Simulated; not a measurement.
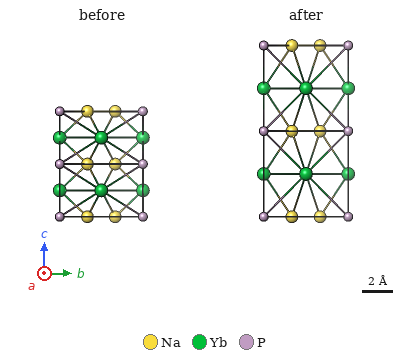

The structure of crystalline Na2Yb3P (a generated structure, set up in P6/mmm) (coarse preliminary run) before (left) and after (right) a relaxation, at one scale.

Style: ball-and-stick. Shown: the cell of the calculation, repeated 1 × 1 × 2 with one cell outlined, along the a axis.

These are results of an electronic-structure code, DFT PBE, scalar-relativistic, plane waves, PAW, not measurements.

Input file:
```yaml
crystal:
  lattice:
    - [6.43694273, 0.0, 0.0]
    - [-3.21847137, 5.57455593, 0.0]
    - [0.0, 0.0, 3.53357044]
  atoms:
    - { symbol: Na, position: [0.33333333, 0.66666667, 0.0] }
    - { symbol: Na, position: [0.66666667, 0.33333333, 0.0] }
    - { symbol: Yb, position: [0.5, 0.0, 0.5] }
    - { symbol: Yb, position: [0.5, 0.5, 0.5] }
    - { symbol: Yb, position: [0.0, 0.5, 0.5] }
    - { symbol: P, position: [0.0, 0.0, 0.0] }
basis:
  ecutwfc: 420
kpoints:
  mp_grid: { grid: [3, 3, 6] }
hamiltonian:
  xc: pbe
scf:
  occupations: { method: gaussian, width: 0.1 }
  lower_state_search: "off"
output:
  forces: true
  stress: true
  eigenvalues: true
relax:
  adjacent_minimum: "off"
  f_tol: 0.04
  max_steps: 70
  cell: { stress_tol: 0.4 }
```

Launched with:
```bash
dft run input.yaml --threads 1 --pin off --max-ram 2560MiB --backend cpu --events-out ev --progress --plain --runs-dir out
```

What changed between the two?

No atom moves by more than 0.005 Å relative to the cell. The volume changes by +67.7 %, with a = b 6.437 → 6.541 Å (+1.6 %), c 3.534 → 5.739 Å (+62.4 %). Near-neighbour distances that change, for instance: Yb3–Yb3 3.534 → 5.739 Å, Na1–Yb3 2.564 → 3.435 Å, Yb3–P6 3.672 → 4.351 Å, Na1–P6 3.716 → 3.776 Å. Bond angles that change, for instance: Yb3–Na1–Yb3 87.1° → 113.3°, Yb3–Na1–Yb4 77.7° → 56.9°, Yb3–Na1–Yb4 137.5° → 148.1°. The space group stays P6/mmm (No. 191). Over 15 accepted moves (18 points after the start) the energy falls by 1048 meV per atom. All forces vanish by symmetry, so only the cell relaxes. Pressure: 21.42 GPa at the start and 0.09 GPa at the end. At 3 points the geometry stayed and the basis and grid were re-selected for the new cell (energy shift of 86.2 meV per atom at most each time). The run took 81 s on 1 thread of AMD EPYC 9R14 (Zen 4) (shared host), peak memory 0.67 GiB.

Limits of the set-up: 4f states are treated without a Hubbard U.
